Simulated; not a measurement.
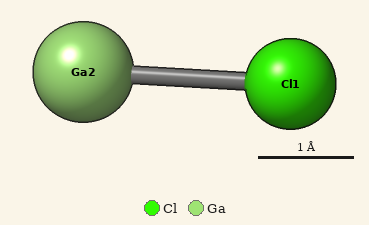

Figure 1. The structure as given in the input (ball-and-stick view, seen at a tilt; atoms are numbered from 1 in the order of the input). Sticks mark near contacts.

GaCl: geometry relaxation

System: GaCl, SMILES [Cl][Ga].
Method: SVWN5/def2-TZVP, RKS.

The geometry comes from this level: PBE0-D4/def2-TZVP. Figures and captions count atoms from 1; the log counts them from 0 in places.

### The program's output
```
The last accepted step is kept in runs//last_step.txt (removed where the run ends without a failure and the disk answers)
Functional definition: SVWN5
  name "SVWN5"
  exchange = slater_x
  correlation = vwn5_c
328 factors; integrals over basis functions are off by at most 3.8e-1 eV
mean field evaluation 1: about -64778.9632 eV, gradient 3.4e1 eV
mean field evaluation 2: about -64769.5321 eV, gradient 7.5e1 eV
mean field evaluation 4: about -64780.4174 eV, gradient 3.3e0 eV
mean field evaluation 8: about -64780.4402 eV, gradient 3.5e-2 eV
mean field -64780.44020173 eV, -2380.6372676543 hartree, gradient 7.5e-6 eV, S^2 0.000000; 0 other end points of the search recorded, 0 dependent functions left out
the calculation of the forces begins
reference -64780.44022727 eV, -2380.6372685927 hartree; 24, 24 occupied and 61, 61 virtual orbitals, 328 factors
relax step   1: F+E_penalty+E_count = -64780.44020173 eV  Δ(F+E_penalty+E_count) = +0.000e0 eV  max|allowed force component| = 2.780e-1 eV/Å  Δτ_max = 0.0000 Å  (25 SCF iters, accepted)
these checks for a lower state are left out or cut short: starts, cluster_reference, orbital_swaps, neighbouring_geometries, increment
328 factors; integrals over basis functions are off by at most 3.8e-1 eV
mean field evaluation 16: about -64780.4425 eV, gradient 1.1e-3 eV
mean field -64780.44326875 eV, -2380.6373803650 hartree, gradient 7.0e-6 eV, S^2 0.000000; 0 other end points of the search recorded, 0 dependent functions left out
the calculation of the forces begins
reference -64780.44329424 eV, -2380.6373813019 hartree; 24, 24 occupied and 61, 61 virtual orbitals, 328 factors
relax step   2: F+E_penalty+E_count = -64780.44326875 eV  Δ(F+E_penalty+E_count) = -3.067e-3 eV  max|allowed force component| = 9.425e-2 eV/Å  Δτ_max = 0.0082 Å  (25 SCF iters, accepted)
these checks for a lower state are left out or cut short: starts, cluster_reference, orbital_swaps, neighbouring_geometries, increment
328 factors; integrals over basis functions are off by at most 3.8e-1 eV
mean field -64780.44364606 eV, -2380.6373942308 hartree, gradient 2.4e-5 eV, S^2 0.000000; 0 other end points of the search recorded, 0 dependent functions left out
the calculation of the forces begins
reference -64780.44367153 eV, -2380.6373951669 hartree; 24, 24 occupied and 61, 61 virtual orbitals, 328 factors
relax step   3: F+E_penalty+E_count = -64780.44364606 eV  Δ(F+E_penalty+E_count) = -3.773e-4 eV  max|allowed force component| = 3.316e-3 eV/Å  Δτ_max = 0.0041 Å  (24 SCF iters, accepted)
these checks for a lower state are left out or cut short: starts, cluster_reference, orbital_swaps, neighbouring_geometries, increment
328 factors; integrals over basis functions are off by at most 3.8e-1 eV
mean field -64780.44364643 eV, -2380.6373942443 hartree, gradient 3.7e-6 eV, S^2 0.000000; 0 other end points of the search recorded, 0 dependent functions left out
the calculation of the forces begins
reference -64780.44367190 eV, -2380.6373951805 hartree; 24, 24 occupied and 61, 61 virtual orbitals, 328 factors
relax step   4: F+E_penalty+E_count = -64780.44364643 eV  Δ(F+E_penalty+E_count) = -3.686e-7 eV  max|allowed force component| = 1.454e-3 eV/Å  Δτ_max = 0.0002 Å  (19 SCF iters, accepted)
328 factors; integrals over basis functions are off by at most 3.8e-1 eV
mean field evaluation 32: about -64780.4428 eV, gradient 9.6e-3 eV
```

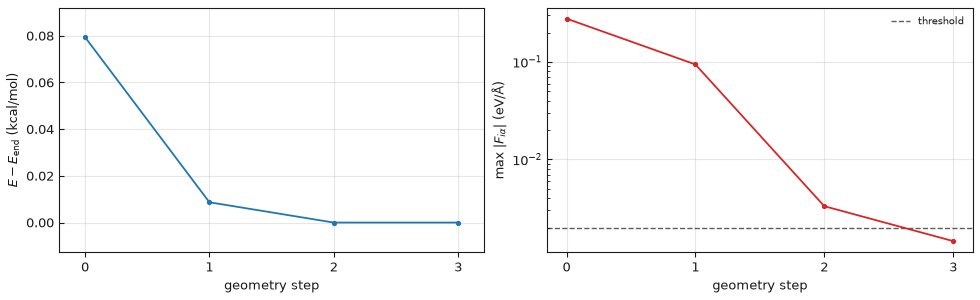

Figure 2. Progress of the relaxation, step by step (the first geometry is step 0 here and step 1 in the log). The largest moves after the best rigid fit, 0.012 Å, are those of Cl1 and Ga2. By element the largest moves are Cl 0.012 Å, Ga 0.012 Å. Among the contacts that change: Cl1–Ga2 2.216 → 2.191 Å. Over 3 geometry steps the energy falls by 0.08 kcal/mol. The largest force component goes from 0.28 to 0.0015 eV/Å. (Atoms are counted from 1 in the order of the input.)

```
mean field -64780.44364643 eV, -2380.6373942443 hartree, gradient 3.7e-6 eV, S^2 0.000000; 1 other end points of the search recorded, 0 dependent functions left out
the calculation of the forces begins
reference -64780.44367190 eV, -2380.6373951805 hartree; 24, 24 occupied and 61, 61 virtual orbitals, 328 factors
Total energy: -64780.44367190 eV, -2380.6373951805 hartree
Atom 0 at    -0.000000    -0.000000    -0.011444 Å, force    -0.000000    -0.000000     0.001454 eV/Å
Atom 1 at     0.000000     0.000000     2.180044 Å, force    -0.000000    -0.000000    -0.001454 eV/Å
Dipole moment:     0.000000     0.000000     0.434420 e Å
```

### Trajectory as extended XYZ (Å, eV, eV/Å), 4 frames, from step=1 to step=4
```
2
Properties=species:S:1:pos:R:3:forces:R:3 step=1 energy=-64780.44020
Cl    0.0000    0.0000   -0.0236    0.0000   0.0000   0.2780
Ga    0.0000    0.0000    2.1922    0.0000   0.0000  -0.2780
2
Properties=species:S:1:pos:R:3:forces:R:3 step=2 energy=-64780.44327
Cl    0.0000    0.0000   -0.0154    0.0000   0.0000   0.0942
Ga    0.0000    0.0000    2.1840    0.0000   0.0000  -0.0942
2
Properties=species:S:1:pos:R:3:forces:R:3 step=3 energy=-64780.44365
Cl    0.0000    0.0000   -0.0112    0.0000   0.0000  -0.0033
Ga    0.0000    0.0000    2.1798    0.0000   0.0000   0.0033
2
Properties=species:S:1:pos:R:3:forces:R:3 step=4 energy=-64780.44365
Cl    0.0000    0.0000   -0.0114    0.0000   0.0000   0.0015
Ga    0.0000    0.0000    2.1800    0.0000   0.0000  -0.0015
```

The run was set up as follows.

### The input
```yaml
basis:
  gaussian:
    orbitals: def2-TZVP
    fitting: {mean_field: cc-pVTZ-jkfit}
crystal:
  periodic: [false, false, false]
  atoms:
    - {symbol: Cl, position_ang: [-0.000000, 0.000000, -0.023560]}
    - {symbol: Ga, position_ang: [0.000000, -0.000000, 2.192160]}
hamiltonian:
  xc: {name: SVWN5}
relax:
  f_tol: 0.002
```

Launch command:
```bash
dft run molecule.yaml --threads 1 --pin off --max-ram 3480MiB --events-out events.jsonl --progress --plain --runs-dir runs
```

### Key numbers

- outcome: converged
- total energy: −2380.637395 hartree
- basis functions: 85
- largest force: 0.001 eV/Å
- SCF solution under orbital rotations: stable
- dipole moment: 2.09 D
- hardware: 1 thread of Arm Neoverse V1, 24 GiB of memory available, shared host
- wall time: 2.9 s
- peak memory: 0.09 GiB
